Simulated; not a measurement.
**A free layer of PtSe2**

This session takes PtSe2 and sets out to relax the free sheet, then repeat the electronic structure at other levels of theory.

Computed with an electronic-structure code (DFT PBE+D3(BJ), scalar-relativistic, plane waves, PAW, unless a step's input says otherwise).

**1. The structure to begin with**

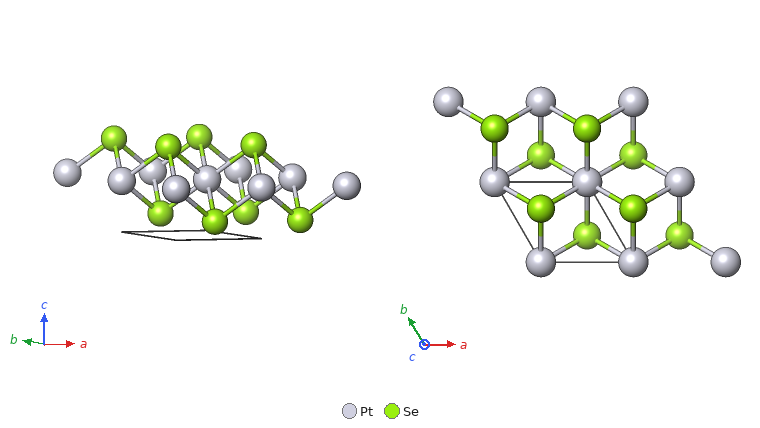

Start, viewed from the side (left, normal up) and from above (right); platinum light grey, selenium green; 2×2 surface cells, with atoms on the cell's edges repeated; the outline under the slab is one cell, and the vacuum is left out.

As a file:

```xyz
3
Lattice="3.4885 0.0000 0.0000 -1.7443 3.0212 0.0000 0.0000 0.0000 32.0000" Properties=species:S:1:pos:R:3 pbc="T T T"
Pt    0.0000    0.0000   16.0000
Se    0.0000    2.0141   17.4794
Se    1.7443    1.0071   14.5206
```

**2. Probe: one point at the start**

Along c the cell is not periodic, so the sheet has no images above or below.

The input, input.yaml:

```yaml
crystal:
  lattice:
    - [3.48853056, 0.0, 0.0]
    - [-1.74426528, 3.0211560868, 0.0]
    - [0.0, 0.0, 32.0]
  atoms:
    - { symbol: Pt, position: [0.0, 0.0, 0.5] }
    - { symbol: Se, position: [0.3333333333, 0.6666666667, 0.5462318091] }
    - { symbol: Se, position: [0.6666666667, 0.3333333333, 0.4537681909] }
  periodic: [true, true, false]
basis:
  ecutwfc: 420
kpoints:
  mp_grid: { grid: [6, 6, 1] }
hamiltonian:
  xc: pbe
  dispersion: d3bj
scf:
  occupations: { method: gaussian, width: 0.1 }
output:
  forces: true
  stress: true
  eigenvalues: true
```

On the command line:

```sh
$ dft run input.yaml --threads 2 --pin off --max-ram 5120MiB --backend cpu --events-out ev --progress --plain --runs-dir out
```

Log:

```text
Warning: RAYON_NUM_THREADS=2 ignored (pool sized by the plan → 2); use --threads N
Engine: dft, aarch64-unknown-linux-gnu
Pseudopotentials: kind: paw
Pseudopotential: Pt, paw, valence charge 18, recommended cutoff 420 eV (normal), Pt.paw
Pseudopotential: Se, paw, valence charge 16, recommended cutoff 420 eV (normal), Se.paw
Functional definition: PBE
  parameter kappa = 0.804
  parameter beta = 0.06672455060314922
  exchange = pbe_x(kappa = kappa, mu = beta*pi^2/3)
  correlation = pbe_c(beta = beta)
Crystal: 3 atoms, lattice volume = 337.261 Å³
Basis set: ecut = 420 eV, 6569 PW (Γ), exchange–correlation on 48×48×432 points (8 copies of the dense FFT grid, shifted against one another)
Bands: 30, of which v1, the nominal top of the filled ones, is band 25 counted from 1 (24 counted from 0)
Symmetry: 12 space group operations
Space group: P-3m1 (ITA 164), of the structure as read, at distance tolerance 7.0e-5 Å
k-points: 7 of 36
Non-local potential: Pt, projectors of the file, l = 0: 3, l = 1: 2, l = 2: 2, l = 3: 1
Non-local potential: Se, projectors of the file, l = 0: 2, l = 1: 2, l = 2: 3, l = 3: 1
PAW form: soft (Blöchl's): semilocal exchange-correlation on the pseudo side does not see the compensation charge
PAW one-centre angular grid: Pt, 590 points (default); XC on 64 Gauss nodes
PAW one-centre angular grid: Se, 590 points (default); XC on 64 Gauss nodes
Initial density: superposition of atomic densities (neutral atoms: chi_scale 0, normalization atom), corrected by the library's trained network
Initial wavefunctions: pseudopotential atomic-orbital guess
Functional: x = pbe(κ = 0.804, μ = 0.2195149727645171), c = pbe(β = 0.06672455060314922)
SCF iter   1: F=—  HF=-23462.988299 eV  |F-HF|=—  |Δ(HF+E_count)|=         —  Δρ=1.95e-3  dr2=1.06e-2  ethr=1.77e-3  ⟨swp⟩=11.4  Hψ=1261  notcnv=0
preconditioner: auto → Resta (q_TF=auto, 1.985 Å⁻¹)  ε∞=2.0  [insulator: Δε(μ)=1.044 eV  Ē_g=9.439 eV  σ=0.100 eV  W_gap=1.00  n_scr=20 (ndim 8)  ℏωp=9.5 eV  f_vac=0.790  D(μ)=0.00/eV (n_scr^D=0)  ε∞_Penn≈2.0  vacuum switching on, ρ_ref=6.5e-3 e/Å³]
SCF iter   2: F=—  HF=-23462.984955 eV  |F-HF|=—  |Δ(HF+E_count)|=   3.34e-3  Δρ=1.14e-3  dr2=8.43e-3  ethr=2.11e-5  ⟨swp⟩=3.7  Hψ=559  notcnv=0  defer=4
SCF iter   3: F=—  HF=-23462.983844 eV  |F-HF|=—  |Δ(HF+E_count)|=   1.11e-3  Δρ=6.40e-4  dr2=6.74e-4  ethr=1.69e-5  ⟨swp⟩=2.9  Hψ=284  notcnv=0  defer=4
SCF iter   4: F=—  HF=-23462.984112 eV  |F-HF|=—  |Δ(HF+E_count)|=   2.68e-4  Δρ=9.31e-5  dr2=1.70e-5  ethr=1.35e-6  ⟨swp⟩=3.4  Hψ=391  notcnv=0  defer=4
SCF iter   5: F=—  HF=-23462.984188 eV  |F-HF|=—  |Δ(HF+E_count)|=   7.64e-5  Δρ=2.85e-5  dr2=2.06e-6  ethr=3.41e-8  ⟨swp⟩=3.1  Hψ=407  notcnv=0  defer=5
SCF iter   6: F=—  HF=-23462.984191 eV  |F-HF|=—  |Δ(HF+E_count)|=   2.66e-6  Δρ=7.04e-6  dr2=2.26e-7  ethr=4.13e-9  ⟨swp⟩=3.4  Hψ=475  notcnv=0  defer=5
SCF iter   7: F=-23462.984191 eV  HF=-23462.984191 eV  |F-HF|=4.69e-8  |Δ(HF+E_count)|=   4.90e-8  Δρ=2.17e-6  dr2=1.50e-8  ethr=2.00e-10  ⟨swp⟩=17.1  Hψ=1298  notcnv=0
SCF 1 converged in 7 iterations: F = -23462.984191 eV  dr2 = 1.50e-8
SCF converged after 7 iterations
Free energy (F): -23462.984191 eV
Harris-Foulkes:  -23462.984191 eV  (|F-HF|=4.69e-8)
Internal energy: -23462.984191 eV  (E = F + TS)
E sigma→0 (E₀):  -23462.984191 eV
Fermi energy:    -4.502878 eV
--- Per-component energies (eV) ---
  E_band       = -1842.642905
  E_kinetic    = 876.297674
  E_local      = -146729.397779  (includes V_loc(G=0)·N_el)
  E_nonlocal   = -990.968898
  E_hartree    = 72677.035203
  E_xc         = -470.920613
  E_vxc        = -500.143849  (∫ρ·V_xc dr)
  E_paw        = -13277.509208  (= ΣΔE_a)
  E_vpaw       = 147.513304  (= ΣTr[D̂ρ^β])
  E_aug_tail   = -0.001011  (compensation charges beyond the density's cutoff)
  E_ewald      = 64453.466644
  E_disp       = -0.986202  (pairwise vdW)
  E_smearing   = -0.000000  (= −TS)
  E_closure    = 0.000000  (closes the sum)
  Σ components = -23462.984191   (vs F -23462.984191, Δ=0.00e0)
--- Forces (eV/Å), atoms counted from 1 ---
  atom   1  Pt     0.00000000     0.00000000     0.00000000
  atom   2  Se    -0.00000000     0.00000000    -0.29333075
  atom   3  Se     0.00000000    -0.00000000     0.29333075
  max |Σ_I F_I| component: 5.55e-17 eV/Å
--- 2D stress c σ (N/m, compression-positive) ---
        5.168365      -0.000000       0.000000
        0.000000       5.168365       0.000000
        0.000000       0.000000       0.000000
  P = ½ c Tr σ = 5.1684 N/m
--- Band table (eV; the first three rows and the last of 7) ---
  k-point 0: bands = ["-104.0194", "-58.3353", "-58.1861", "-58.1861", "-52.8810", "-52.8810", "-52.8793", "-52.8793", "-52.8647", "-52.8647", "-52.8626", "-52.8626", "-52.8572", "-52.8566", "-19.8050", "-18.3449", "-11.2860", "-10.3327", "-10.3327", "-8.4538", "-8.4538", "-7.3514", "-6.8251", "-5.0008", "-5.0008", "-2.3994", "-2.3994", "-1.0182 (-1.0183°)", "-0.3956", "0.2957"]
  k-point 1: bands = ["-104.0192", "-58.3348", "-58.1922", "-58.1877", "-52.8805", "-52.8805", "-52.8797", "-52.8790", "-52.8646", "-52.8643", "-52.8633", "-52.8627", "-52.8569", "-52.8564", "-19.4585", "-18.2625", "-10.9124", "-10.5628", "-10.1982", "-9.0112", "-8.5742", "-7.7896", "-6.3782", "-5.6231", "-5.0718", "-3.8639", "-2.7511", "-0.2772 (-0.2776°)", "0.0417", "0.8486"]
  k-point 2: bands = ["-104.0189", "-58.3337", "-58.2043", "-58.1910", "-52.8805", "-52.8797", "-52.8795", "-52.8784", "-52.8645", "-52.8642", "-52.8634", "-52.8627", "-52.8562", "-52.8560", "-18.6346", "-18.0701", "-11.0846", "-10.4685", "-10.1482", "-9.7974", "-8.2671", "-8.1085", "-7.2902", "-6.1946", "-5.8413", "-3.6224", "-2.8738", "-0.4282", "0.9149", "1.3484"]
  k-point 6: bands = ["-104.0187", "-58.3329", "-58.2034", "-58.2034", "-52.8798", "-52.8794", "-52.8794", "-52.8781", "-52.8650", "-52.8635", "-52.8635", "-52.8628", "-52.8558", "-52.8558", "-17.8781", "-17.8781", "-10.9774", "-10.6876", "-10.6876", "-9.2250", "-9.2250", "-8.3411", "-7.7355", "-6.3697", "-6.3697", "-3.7839", "-3.7839", "0.0258", "2.3194", "2.3194"]
  ° read free of the cell's end (the report's vacuum.weakly_bound_levels)
```

It took 2.4 s on 2 threads of Arm Neoverse V2, shared host; peak memory 0.55 GiB.

From the log: gap on the mesh 1.01 eV; ionisation potential 5.00 eV; electron affinity 3.99 eV.

Largest force 0.29 eV/Å, gap on this mesh 1.01 eV. The next run takes a mesh of 12×12×1.

[end of part 1 of 4]
